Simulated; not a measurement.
CH₂BeBrF

Input file:

```
crystal:
  periodic: [false, false, false]
  atoms:
    - {symbol: C, position_ang: [-0.100713, -1.181871, -0.101556]}
    - {symbol: Be, position_ang: [-0.819474, -0.008602, -1.091242]}
    - {symbol: Br, position_ang: [-1.651900, 1.343713, -2.238122]}
    - {symbol: F, position_ang: [-0.384916, -2.455657, -0.626390]}
    - {symbol: H, position_ang: [-0.466570, -1.152287, 0.944368]}
    - {symbol: H, position_ang: [1.000624, -1.077244, -0.032285]}
basis:
  gaussian: {orbitals: def2-TZVPD}
magnetization: {spin_polarized: false}
hamiltonian: {xc: pbe0}
output: {forces: true, orbitals: {seedname: orbitals}}
```

Run with:

```sh
dft run input.yaml --threads 1 --pin off --max-ram 2610MiB --events-out events.jsonl --progress --plain --runs-dir runs
```

Geometry: B3LYP-D3(BJ)/def2-SVP.

Method: isolated molecule in a Gaussian basis; Kohn-Sham density functional theory, functional PBE0.

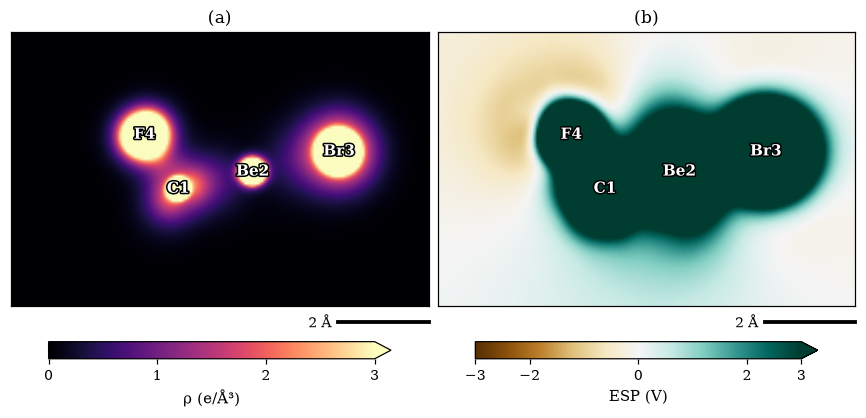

Figure 1. (a) total electron density; (b) electrostatic potential on the plane of atoms Be2, C1 and F4.

### Describe what can be read from this map.

Atoms in the plane: C, Be, Br and F.
C–F (1.41 Å): the density is about 1.9 e/Å³ at the midpoint, with its minimum of 1.5 e/Å³ about 0.5 Å from C.
C–Be (1.69 Å): ρ at the midpoint is about 1 e/Å³.
Be–Br (1.96 Å): ρ is about 0.94 e/Å³ halfway.
In this plane, outside the dense part of the molecule, the potential is most negative (−1.2 V) near F4.

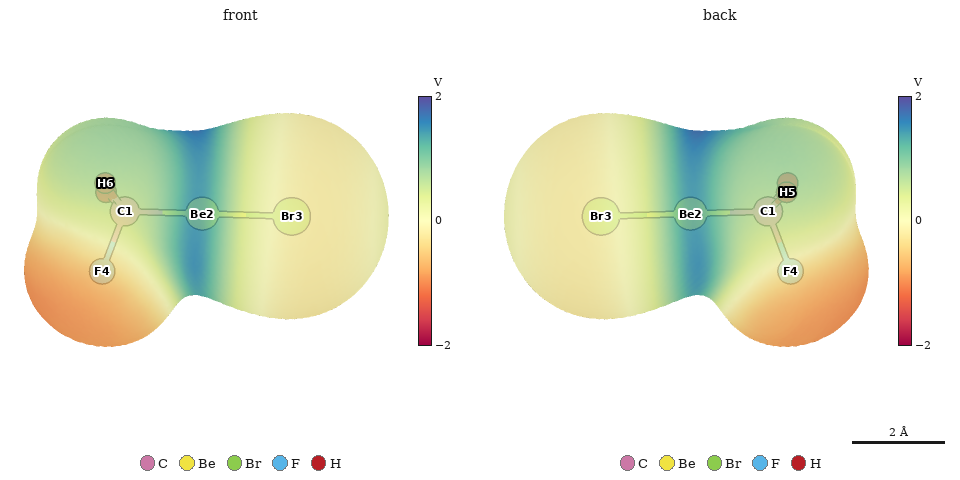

Figure 2. The molecular electrostatic potential painted on the density surface at 0.001 e/bohr³, seen from the front and from behind; red is negative and blue positive.

### Which sites attract a positive test charge, and which a negative one?

A positive charge is drawn to the negative regions and a negative charge to the positive ones. The most negative region (about −0.9 V) lies over F4, the most positive (about +1.7 V) over Be2.

### What dipole moment does the calculation give?

Its dipole moment is 1.64 D.

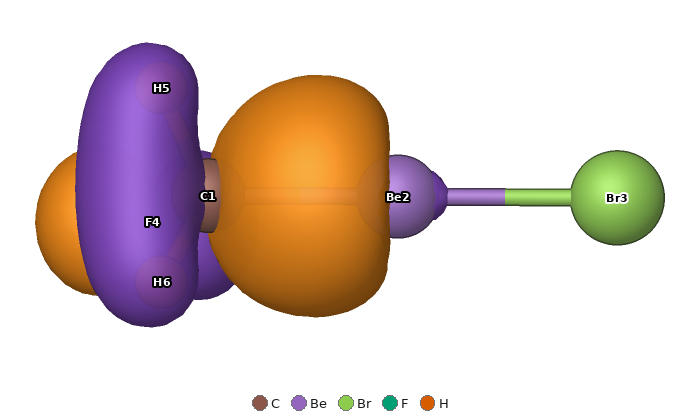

Figure 3. One frontier orbital at ±0.15 Å⁻³ᐟ² (orange and purple are the two phases), seen from one side.

### Which orbital is it: HOMO or LUMO?

The HOMO, at −8.49 eV. Its weight (Hirshfeld) is mainly on C1 (about 40 %), F4 (about 30 %) and Be2 (about 15 %); π-antibonding (π*) across C1–F4.

The run behind this (6 atoms in its input) took 17 s (wall time) on one thread of AMD EPYC (Zen 3). The host was shared with other jobs. The program was a development build.
